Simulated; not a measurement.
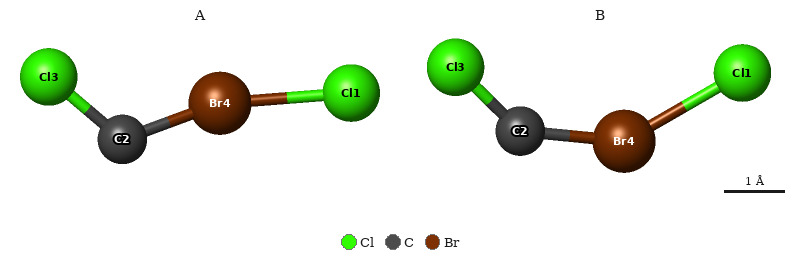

Two geometries of CBrCl₂ (charge +1), drawn at one scale. One is the start of a relaxation, the other its converged end. The picture is a ball-and-stick view, seen face on.

Computed with RKS PBE-D4/def2-SVP. (force threshold 0.03 eV/Å; at most 250 steps)

Which geometry has the lower energy?

Answer. Structure B is the relaxed one. After 8 geometry steps the energy has fallen by 181.4 kJ/mol. Largest force component: 2.8 eV/Å at the start, 0.014 eV/Å at the end. The largest move after the best rigid fit is that of Br4, 0.64 Å. By element the largest moves are Br 0.64 Å, Cl 0.37 Å, C 0.20 Å. Near-neighbour distances that change, for instance: Cl1–Br4 2.220 → 2.306 Å, C2–Cl3 1.641 → 1.601 Å, C2–Br4 1.805 → 1.783 Å. Among the angles between lasting bonds that change: Cl3–C2–Br4 120.2° → 141.4°, Cl1–Br4–C2 160.0° → 143.0°. Among other motions, groups turn about C2–Br4 by about 140°.

Timing: the run behind this (4 atoms in its input) took 12 s on 2 threads of Arm Neoverse V2. The command was `dft run in.yaml --threads 2 --pin off --events-out ev --progress --plain --max-ram 4352MiB`. The host was shared, so the time is rough. The program was a development build.
